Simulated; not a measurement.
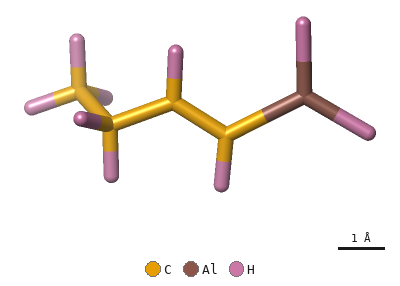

C$_{4}$H$_{9}$Al, before the relaxation. Style: stick. Shown at a tilt.

The start comes from PBE-D4/def2-SVP.

Theory: RKS PBE0-D4/def2-TZVP.

Input file:
```yaml
crystal:
  periodic: [false, false, false]
  atoms:
    - {symbol: C, position_ang: [-1.939049, -0.692230, -0.913703]}
    - {symbol: C, position_ang: [-0.459380, -1.062148, -0.720147]}
    - {symbol: C, position_ang: [0.228508, -0.196114, 0.297891]}
    - {symbol: C, position_ang: [1.313350, 0.597805, 0.091887]}
    - {symbol: Al, position_ang: [2.033779, 1.672862, 1.543373]}
    - {symbol: H, position_ang: [-2.045136, 0.343855, -1.295881]}
    - {symbol: H, position_ang: [-2.499323, -0.753509, 0.042769]}
    - {symbol: H, position_ang: [-2.431664, -1.374829, -1.635084]}
    - {symbol: H, position_ang: [0.085164, -1.007830, -1.686856]}
    - {symbol: H, position_ang: [-0.399921, -2.122451, -0.380521]}
    - {symbol: H, position_ang: [-0.237873, -0.221611, 1.306195]}
    - {symbol: H, position_ang: [1.735068, 0.588950, -0.934635]}
    - {symbol: H, position_ang: [3.297050, 2.640691, 1.343664]}
    - {symbol: H, position_ang: [1.306428, 1.557361, 2.969848]}
basis:
  gaussian: {orbitals: def2-TZVP}
hamiltonian: {xc: pbe0, dispersion: d4}
relax: {f_tol: 0.005, max_steps: 150}
```

Command:
```bash
dft run in.yaml --threads 4 --pin off --events-out ev --progress --plain --max-ram 10444MiB
```

Where does the relaxation end?

The energy falls by 5.45 kJ/mol in 7 geometry steps. The largest force component goes from 0.56 to 0.0024 eV/Å. The atom that moves furthest after the best rigid fit is H13 (0.048 Å). Largest moves by element: H 0.048 Å, Al 0.037 Å, C 0.025 Å. Near-neighbour distances that change, for instance: C3–C4 1.360 → 1.340 Å, C2–H10 1.115 → 1.098 Å, C1–H6 1.109 → 1.092 Å, C4–Al5 1.945 → 1.929 Å.

Final geometry:

```xyz
14

C    -1.9188   -0.6833   -0.9014
C    -0.4520   -1.0579   -0.7145
C     0.2277   -0.1923    0.2937
C     1.2943    0.5915    0.0826
Al    2.0071    1.6540    1.5264
H    -2.0150    0.3383   -1.2758
H    -2.4642   -0.7439    0.0439
H    -2.4070   -1.3533   -1.6123
H     0.0819   -0.9990   -1.6673
H    -0.3934   -2.1012   -0.3790
H    -0.2261   -0.2144    1.2883
H     1.7081    0.5821   -0.9279
H     3.2651    2.6058    1.3363
H     1.2793    1.5444    2.9359
```

Run time: the PBE0-D4/def2-TZVP relaxation behind this (14 atoms in its input) took 31 s of wall time on 4 threads of Arm Neoverse V1. The host was shared with other jobs. The program was a development build.
